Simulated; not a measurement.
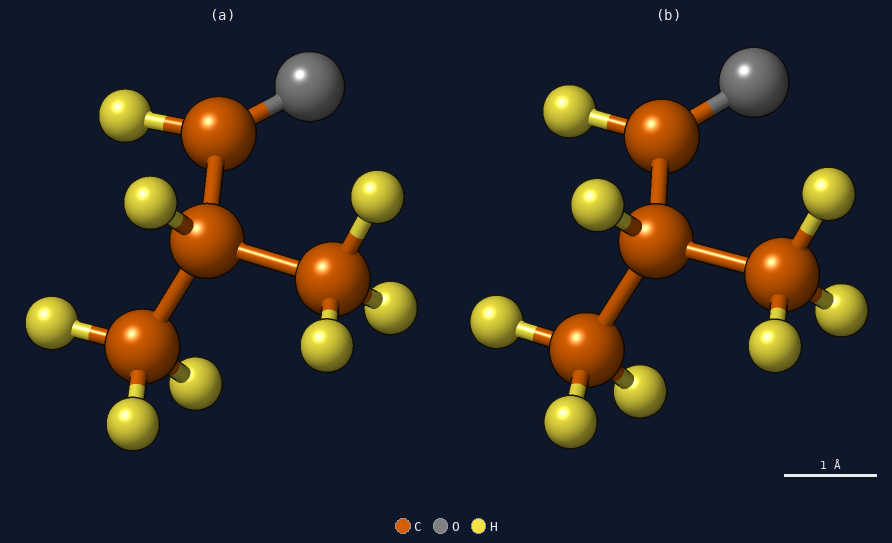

The structure of C$_{4}$H$_{8}$O (coarse preliminary run) before (left) and after (right) a relaxation, at one scale.

Style: ball-and-stick. Shown at a tilt.

The start comes from a force field.

These are results of RKS PBE-D4/def2-SVP, not measurements.

Input file:
```yaml
crystal:
  periodic: [false, false, false]
  atoms:
    - {symbol: C, position_ang: [-1.338400, -0.123900, 0.176700]}
    - {symbol: C, position_ang: [0.112500, -0.324100, 0.236300]}
    - {symbol: C, position_ang: [0.704900, -0.327200, -1.168100]}
    - {symbol: C, position_ang: [0.819800, 0.742800, 1.124800]}
    - {symbol: O, position_ang: [1.699500, 1.430200, 0.791900]}
    - {symbol: H, position_ang: [-1.878700, -0.832300, -0.441000]}
    - {symbol: H, position_ang: [-1.808000, -0.095800, 1.168400]}
    - {symbol: H, position_ang: [-1.572100, 0.916000, -0.282600]}
    - {symbol: H, position_ang: [0.303800, -1.273400, 0.757600]}
    - {symbol: H, position_ang: [0.601500, 0.635500, -1.635000]}
    - {symbol: H, position_ang: [1.804700, -0.520500, -1.078200]}
    - {symbol: H, position_ang: [0.307600, -1.100200, -1.761300]}
    - {symbol: H, position_ang: [0.263400, 0.838200, 2.125300]}
basis:
  gaussian: {orbitals: def2-SVP}
hamiltonian: {xc: pbe, dispersion: d4}
relax: {f_tol: 0.03, max_steps: 200}
```

Run as
```bash
dft run in.yaml --threads 2 --pin off --events-out ev --progress --plain --max-ram 32768MiB --backend cpu
```

> Describe what moved and what it gained.

After 6 geometry steps the energy has fallen by 38.1 kJ/mol. Largest force component: 4.4 eV/Å at the start, 0.026 eV/Å at the end. The atom that moves furthest after the best rigid fit is H6 (0.095 Å). By element the largest moves are H 0.095 Å, C 0.083 Å, O 0.050 Å. Near-neighbour distances that change, for instance: C1–C2 1.466 → 1.539 Å, C3–H12 1.052 → 1.108 Å, C1–H8 1.161 → 1.109 Å, C4–O5 1.165 → 1.214 Å. Among the angles between lasting bonds that change: C2–C1–H6 115.3° → 110.7°, C2–C4–H13 109.5° → 113.6°, H10–C3–H12 112.1° → 108.2°. The run took of the order of 23 core-seconds on a shared host.
